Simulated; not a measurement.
# SnTe (puckered layers in the stacking of the orthorhombic crystal): the gap up the ladder of methods, part 2 of 2

What gap does each level of theory give for SnTe (puckered layers in the stacking of the orthorhombic crystal), and in what time?

Density functionals, hybrids and G0W0, plane waves, PAW. Known limits of the many-body steps: finite bands, screening cutoff and k mesh; no spin-orbit coupling in G0W0; screening cutoff under 40 eV in some runs.

So far. Step 3 (PBE+SOC on the 4×4×1 mesh): Over mesh and listed points the gap is 0.416 eV, from k = (0.400, 0.000, 0.000) to k = (0.150, 0.000, 0.000). The least direct gap found is 0.418 eV, at k = (0.400, 0.000, 0.000). On the 4×4×1 mesh alone the same run gives 0.902 eV, so that mesh misses an edge of PBE+SOC: 0.902 − 0.416 = +0.486 eV.

## (5) G0W0@PBE, 4×4×1 mesh, 1489 empty bands, screening to 70 eV, PAW set soft_1 files

G0W0 replaces the xc potential by a self-energy built once from the orbitals of the start. Levels are corrected in the window of bands that the input names, at points of the mesh.

This step: G0W0 on PBE, plane waves, PAW; PAW set soft_1.

The input, input.yaml:

```yaml
crystal:
  lattice:
    - [4.6516617179, 0.0, 0.0]
    - [0.0, 4.5012609726, 0.0]
    - [0.0, 0.0, 53.5]
  atoms:
    - { symbol: Sn, position: [0.0794485047, 0.25, 0.3586322393] }
    - { symbol: Sn, position: [0.5790509245, 0.75, 0.4145226432] }
    - { symbol: Te, position: [0.5205384557, 0.75, 0.359492056] }
    - { symbol: Te, position: [0.0186134616, 0.25, 0.4131505321] }
    - { symbol: Sn, position: [0.9240220555, 0.75, 0.5292745012] }
    - { symbol: Sn, position: [0.4240220555, 0.25, 0.4707254988] }
    - { symbol: Te, position: [0.488326598, 0.25, 0.525615315] }
    - { symbol: Te, position: [0.988326598, 0.75, 0.474384685] }
    - { symbol: Sn, position: [0.0790509245, 0.25, 0.5854773568] }
    - { symbol: Sn, position: [0.5794485047, 0.75, 0.6413677607] }
    - { symbol: Te, position: [0.5186134616, 0.75, 0.5868494679] }
    - { symbol: Te, position: [0.0205384557, 0.25, 0.640507944] }
  periodic: [true, true, false]
kpoints:
  mp_grid: { grid: [4, 4, 1] }
hamiltonian:
  xc: pbe
  pseudopotentials: { kind: paw, paw: { folder: soft_1 } }
scf:
  occupations: { method: fixed }
  convergence: { dr2_threshold: 1.0e-10 }
gw:
  n_empty_bands: 1489
  ecut_chi: 70.0
  qp_bands: [v4, c4]
  qp_kpoints: band_edges
  screening: { model: contour_deformation }
```

Launch:

```
$ dft run input.yaml --threads 3 --pin off --max-ram 92160MiB --backend cuda --events-out ev --progress --plain --runs-dir out --devices 1 --max-vram 13GiB
```

Numbers of over 12 decimals in the logs are rounded to 6 here.

The program printed:

```text
GPUs: using 1 of 1 available (devices: 1).
[...]
GPU FFT provider: cuFFT
GPU libraries: cuBLAS 13.8.2, cuFFT 12.4.0, cuSOLVER 12.3.4
Crystal: 12 atoms, lattice volume = 1120.201 Å³
Basis set: ecut = 420 eV, 21915 PW (Γ)
Bands: 108, of which v1, the nominal top of the filled ones, is band 90 counted from 1 (89 counted from 0)
Symmetry: 4 space group operations
[...]
k-points: 9 of 16 (time reversal used)
[...]
0    94     -1.6972    -6.6936    -3.7415   -10.4224  0.7394    -1.7099    -1.7099  root
[...]
6    91     -3.3756    -9.3185    -2.7090   -12.0003  0.7377    -3.4029    -3.4029  root
     6    92     -3.3756    -9.3185    -2.7090   -12.0003  0.7377    -3.4029    -3.4029  root
     6    93     -3.3306    -8.5094    -3.0614   -11.6236  0.7368    -3.2777    -3.2778  root
     6    94     -3.3306    -8.5094    -3.0614   -11.6236  0.7368    -3.2777    -3.2778  root
[key lines of the parts left out:]
SCF converged after 14 iterations
Free energy (F): -78029.021945 eV
Fermi energy:    -4.518111 eV
```

Elapsed: 20 min, on 1 × NVIDIA H100 80GB HBM3 (shared by 6 runs) with 3 threads of AMD EPYC 7R13 (Zen 3), shared host; peak memory 9.9 GiB; 52 min of CPU time.

Numbers from this step:

```yaml
bands_summed: 1579
plane_waves_in_the_screening_matrix: 1445
g0w0_gap_over_the_corrected_points: 1.016 eV
k_of_the_valence_top: -0.5, 0, 0
k_of_the_conduction_bottom: 0, 0, 0
starting_gap_on_the_mesh: 0.9573 eV
z_at_the_valence_top: 0.7323
z_at_the_conduction_bottom: 0.7389
least_direct_g0w0_gap_over_the_corrected_points: 1.236 eV
```

Over 6 of 9 irreducible mesh points the G0W0 gap is 1.016 eV, from k = (-0.500, 0.000, 0.000) to k = Γ. The PBE gap of this run on the mesh is 0.957 eV. The two states that bound the G0W0 gap lie that far apart at the start, so the correction of the gap is 1.016 − 0.957 = +0.059 eV. The program's warnings for this run: dense eigh gpu declined.

## (6) The ladder

Each gap is the least one over the points named; times are wall times on shared hosts, not benchmarks. A G0W0 time includes the run's own self-consistent start. Runs with listed points see these and the mesh alone, so an edge that moves elsewhere is missed. Rows marked * are further runs, not shown as steps, whose inputs differ from the G0W0 step on the same start in the columns given; solver thresholds can differ too.

| level | mesh | files, cutoff | bands summed, screening | points | gap (eV) | valence top | conduction bottom | least direct gap (eV) | time |
| --- | --- | --- | --- | --- | --- | --- | --- | --- | --- |
| PBE | 4×4×1 | soft_1 PAW, 420 eV | - | mesh and path | 0.483 | (0.400, 0.000, 0.000) | (0.150, 0.000, 0.000) | 0.525 | 20 s |
| PBE+SOC | 4×4×1 | soft_1 PAW, 420 eV | - | mesh and listed points | 0.416 | (0.400, 0.000, 0.000) | (0.150, 0.000, 0.000) | 0.418 | 17 s |
| HSE06 | 4×4×1 | soft_1 PAW, 420 eV | - | mesh and listed points | 0.808 | (0.400, 0.000, 0.000) | (0.150, 0.000, 0.000) | 0.814 | 1.9 min |
| G0W0@PBE* | 4×4×1 | soft_1 PAW, 420 eV | 685, 38 eV | 6 of 9 irreducible mesh points | 0.945 | (-0.500, 0.000, 0.000) | Γ | 1.119 | 60 s |
| G0W0@PBE | 4×4×1 | soft_1 PAW, 420 eV | 1579, 70 eV | 6 of 9 irreducible mesh points | 1.016 | (-0.500, 0.000, 0.000) | Γ | 1.236 | 20 min |

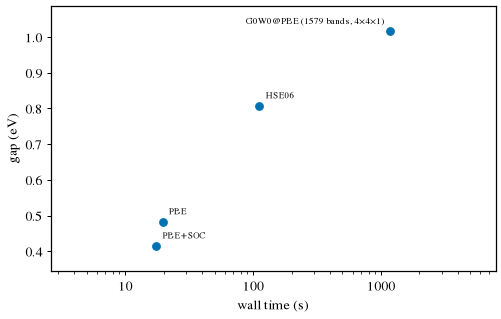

Gap against wall time for the runs shown as steps.

## (7) Results

| Property | Result |
| --- | --- |
| PBE, over mesh and path | 0.483 eV |
| PBE+SOC, over mesh and listed points | 0.416 eV |
| HSE06, over mesh and listed points | 0.808 eV |
| G0W0@PBE (1579 bands, 4×4×1), over 6 of 9 irreducible mesh points | 1.016 eV |
| known limits | finite bands, screening cutoff and k mesh; no spin-orbit coupling in G0W0; screening cutoff under 40 eV in some runs |

What this shows: The rows run from 0.416 eV (PBE+SOC) to 1.016 eV (G0W0@PBE (1579 bands, 4×4×1)). They differ in bands and screening cutoff of G0W0 and the points over which the gap was sought as well as in level, so only pairs that share these are like for like. PBE+SOC against PBE: 0.416 − 0.483 = −0.067 eV, with the same mesh, set of files (read in its fully relativistic form for the spin-orbit run) and cutoff, and both edges at the same k points. The spin-orbit run sees mesh and listed points alone, so its gap is an upper bound: the coupling can move an edge off these points, the more so as this crystal has no centre of inversion, and the change over the zone, its sign included where it is small, is not known. HSE06 against PBE: 0.808 − 0.483 = +0.325 eV, with the same mesh, files and cutoff, and both edges at the same k points. G0W0@PBE (1579 bands, 4×4×1) moves the gap of its own start on the mesh by 1.016 − 0.957 = +0.059 eV, between the same two levels. Over mesh and path, PBE puts the valence top at k = (0.400, 0.000, 0.000) and conduction bottom at k = (0.150, 0.000, 0.000), where no G0W0 correction was computed. The G0W0 gap over the whole zone is therefore not known from this run; at its settings it can only be equal to or under the 1.016 eV found, and no correction is carried over from another point. For the start itself the gap is 0.483 eV over mesh and path and 0.957 eV on the mesh of the G0W0 run. What spin-orbit coupling does to the G0W0 levels was not computed, so no sum with the G0W0 gap is formed. For G0W0@PBE: from 685 bands and 38 eV to 1579 bands and 70 eV the gap moves by 1.016 − 0.945 = +0.071 eV; bands and screening cutoff rise together, so their parts are not told apart. Two runs can't test a law of convergence, so the limit is not known. For G0W0@PBE (1579 bands, 4×4×1): the program's warnings for this run: dense eigh gpu declined. For the further run with 685 bands on the 4×4×1 mesh, the program warns: eigensolver not converged. The G0W0 runs are scalar-relativistic. No pair of G0W0 runs that differ in the mesh alone is shown (4×4×1 is a supercell whose nearest images lie 18 Å apart), so the error from the mesh is not known here. G0W0 is shown with one set of atomic data (soft_1 PAW), so the error from the files is not known here. A screening cutoff under 40 eV is crude: G0W0@PBE with 685 bands at 38 eV.

[Paths, hosts, dates, memory and timing lines, banners, echoed tables and standing remarks are left out of the program output.]

[Logs are printed without paths, hosts, clocks, repeated set-up lines and the standing remarks that a program may print on its own settings, such as how far it seeks lower states.]

[Runs of the session that timed out or met a known fault of the program may be left out.]

[Cells called generated may have been cut or substituted from an entry of the Crystallography Open Database or the Materials Project.]

[Hosts, paths, dates, database ids (printed as entryN), source tags and the programs' standing remarks are cut or masked in the printed files.]
